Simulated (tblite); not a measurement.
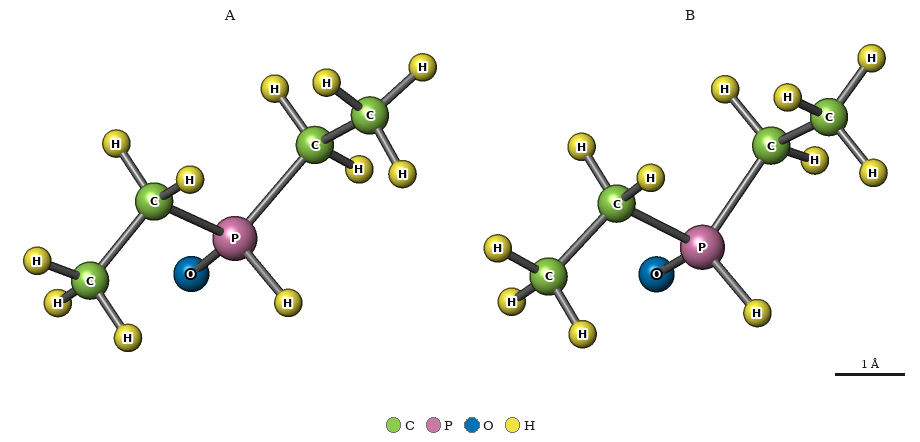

Two geometries of C₄H₁₁OP, drawn at one scale. One is the start of a relaxation, the other its converged end. The picture is a ball-and-stick view, seen from a free direction.

The calculation used GFN2-xTB geometry optimisation, gas phase in tblite 0.8.0. 

Q: Which of the two is the end point?

A: Structure A is the relaxed one. Over 80 geometry steps the energy falls by 5.47 kcal/mol. The largest move after the best rigid fit is that of an H atom, 0.25 Å. Largest moves by element: H 0.25 Å, P 0.18 Å, C 0.11 Å, O 0.08 Å. Among the contacts that change: O–P 1.494 → 1.465 Å, C–C 1.499 → 1.519 Å, C–H 1.109 → 1.094 Å, C–P 1.820 → 1.834 Å. Bond angles that change, for instance: C–P–H 110.4° → 102.9°, C–P–C 101.8° → 108.4°, C–P–H 108.7° → 103.3°. Cost: 0.32 s on 1 thread of Intel(R) Xeon(R) 6975P-C (shared host).
